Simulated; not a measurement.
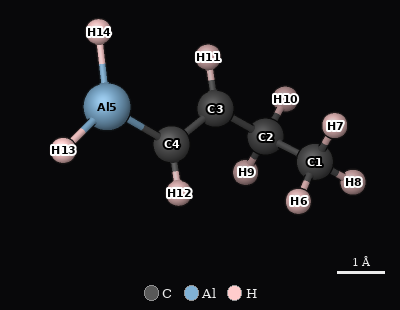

This is the input geometry for a relaxation of C$_{4}$H$_{9}$Al (coarse preliminary run). A ball-and-stick model, seen at a tilt.

The start comes from a force field.

Computed with RKS PBE-D4/def2-SVP.

Input
```yaml
crystal:
  periodic: [false, false, false]
  atoms:
    - {symbol: C, position_ang: [-1.690500, -0.530800, -1.062100]}
    - {symbol: C, position_ang: [-0.518300, -1.247500, -0.570400]}
    - {symbol: C, position_ang: [0.203600, -0.447300, 0.448100]}
    - {symbol: C, position_ang: [1.009700, 0.654000, 0.127400]}
    - {symbol: Al, position_ang: [1.937400, 1.665300, 1.468300]}
    - {symbol: H, position_ang: [-1.433800, 0.468200, -1.585100]}
    - {symbol: H, position_ang: [-2.388200, -0.237900, -0.223200]}
    - {symbol: H, position_ang: [-2.254800, -1.100100, -1.806400]}
    - {symbol: H, position_ang: [0.160300, -1.471300, -1.379500]}
    - {symbol: H, position_ang: [-0.848300, -2.198900, -0.089200]}
    - {symbol: H, position_ang: [0.217700, -0.794400, 1.513000]}
    - {symbol: H, position_ang: [0.989800, 0.997400, -0.880700]}
    - {symbol: H, position_ang: [2.710500, 2.996800, 1.038200]}
    - {symbol: H, position_ang: [1.891900, 1.217300, 3.030400]}
basis:
  gaussian: {orbitals: def2-SVP}
hamiltonian: {xc: pbe, dispersion: d4}
relax: {f_tol: 0.03, max_steps: 200}
```

Run as
```bash
dft run in.yaml --threads 4 --pin off --events-out ev --progress --plain --max-ram 10444MiB
```

**Where does the relaxation end?**

H12 moves most after the best rigid fit: 0.85 Å. Largest moves by element: H 0.85 Å, C 0.33 Å, Al 0.12 Å. Near-neighbour distances that change, for instance: C1–C2 1.459 → 1.537 Å, C1–H6 1.156 → 1.109 Å, C4–H12 1.065 → 1.110 Å, C3–C4 1.402 → 1.360 Å. Among the angles between lasting bonds that change: C2–C3–H11 119.5° → 114.2°, C4–Al5–H14 120.8° → 117.1°, C2–C3–C4 123.1° → 126.8°. Among other motions, groups turn about C2–C3 by about 50°. Over 16 accepted moves (17 points after the start) the energy falls by 37.5 kJ/mol. Largest force component: 2.7 eV/Å at the start, 0.02 eV/Å at the end. The line search rejected the trial step at point 5 of the run, counted from 0.

Final geometry:

```xyz
14

C    -1.9391   -0.6919   -0.9138
C    -0.4594   -1.0617   -0.7208
C     0.2286   -0.1963    0.2977
C     1.3133    0.5979    0.0920
Al    2.0338    1.6721    1.5441
H    -2.0455    0.3444   -1.2952
H    -2.4992   -0.7539    0.0427
H    -2.4318   -1.3741   -1.6356
H     0.0850   -1.0066   -1.6876
H    -0.3997   -2.1222   -0.3819
H    -0.2376   -0.2226    1.3061
H     1.7348    0.5899   -0.9346
H     3.2969    2.6403    1.3448
H     1.3068    1.5555    2.9707
```

After the run, drawn alike:

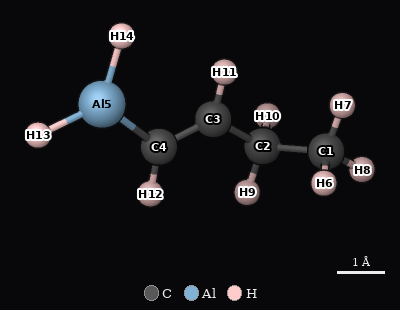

Cost: the run behind this (14 atoms in its input) took 24 s on 4 threads of Arm Neoverse V1. The host was shared with other jobs. The program was a development build.
